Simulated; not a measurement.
O2Si (SMILES O=[Si]=O)

```xyz
3

O     0.0000    0.0000   -1.5256
O     0.0000    0.0000    1.5256
Si    0.0000    0.0000    0.0000
```

Geometry: r2SCAN-D4/def2-SVP.

The calculation used isolated molecule in a Gaussian basis; Kohn-Sham density functional theory, functional PBE0.

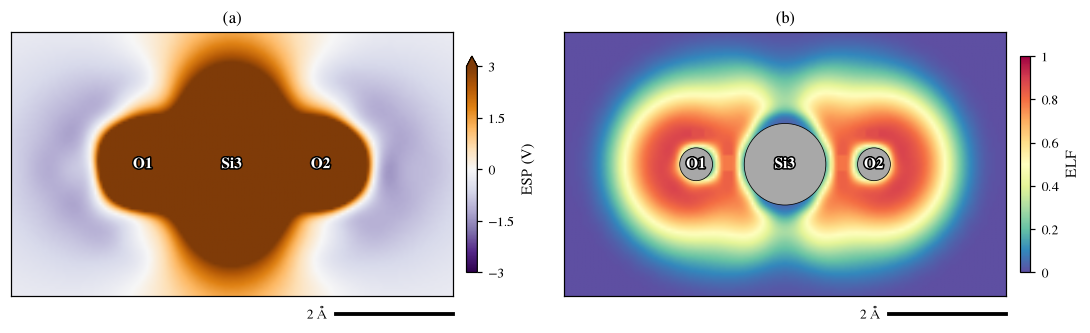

Figure 1. (a) molecular electrostatic potential; (b) electron localisation function on a plane that holds the molecular axis. Grey discs cover the atomic cores in the ELF map.

**Describe what can be read from this map.**

The plane passes through O and Si nuclei. Si–O (1.53 Å): the ELF peaks at about 0.80 in the valence shell of O, 0.6 Å from its nucleus, and is about 0.35 at the midpoint. The ELF also peaks beside O1 and O2, away from the bonds: lone-pair regions. In this plane, outside the dense part of the molecule, the potential is most negative (−1.4 V) near O1 and O2.

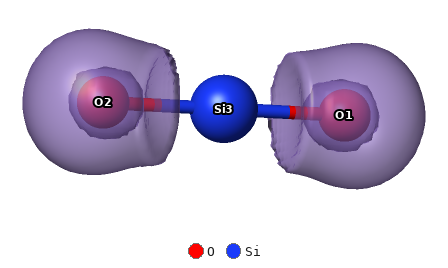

Figure 2. Isosurface of the ELF at 0.75 (purple), seen from one side. Core shells and regions of very low density are left out.

**Where are the electrons localised?**

The surface consists of two regions wrapped around O (its lone pairs, merged into a ring or cap).

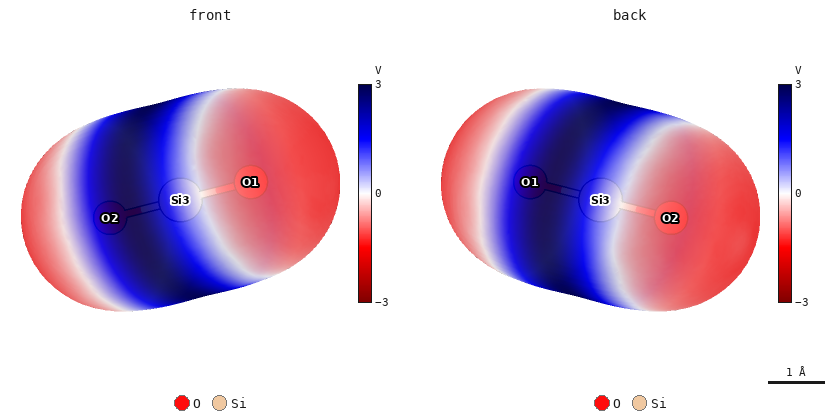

Figure 3. The molecular electrostatic potential painted on the density surface at 0.002 e/bohr³, seen from the front and from behind; red is negative and blue positive.

**Which sites attract a positive test charge, and which a negative one?**

A positive charge is drawn to the negative regions and a negative charge to the positive ones. The most negative region (about −1.2 V, or −28 kcal/mol for a unit charge) lies over O1 and O2, the most positive (about +2.9 V, or +67 kcal/mol for a unit charge) over Si3.

The run behind this (3 atoms in its input) took 1.9 s of wall time on one thread of Arm Neoverse V2. Command: `dft run input.yaml --threads 1 --pin off --max-ram 2610MiB --events-out events.jsonl --progress --plain --runs-dir runs`. The host was shared, and the program was a development build.
